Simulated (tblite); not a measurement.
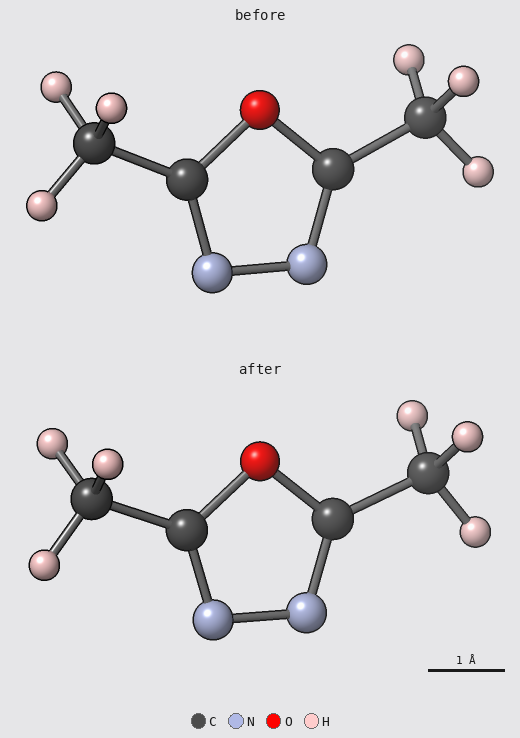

The structure of C4H6N2O before (top) and after (bottom) a relaxation, at one scale.

The picture is a ball-and-stick view, seen at a tilt.

Computed with GFN2-xTB geometry optimisation, gas phase (tblite 0.8.0). 

Q: Describe what moved and what it gained.

A: The energy falls by 2.93 kcal/mol in 22 geometry steps. An N atom moves most after the best rigid fit: 0.092 Å. Largest moves by element: N 0.092 Å, H 0.089 Å, C 0.059 Å, O 0.036 Å. Some distances before and after: C–N 1.331 → 1.290 Å, C–O 1.377 → 1.357 Å, C–N 1.307 → 1.290 Å, N–N 1.369 → 1.353 Å. Among the angles between lasting bonds that change: C–C–O 116.7° → 120.7°, C–C–N 131.2° → 127.8°, C–C–O 117.6° → 120.8°.
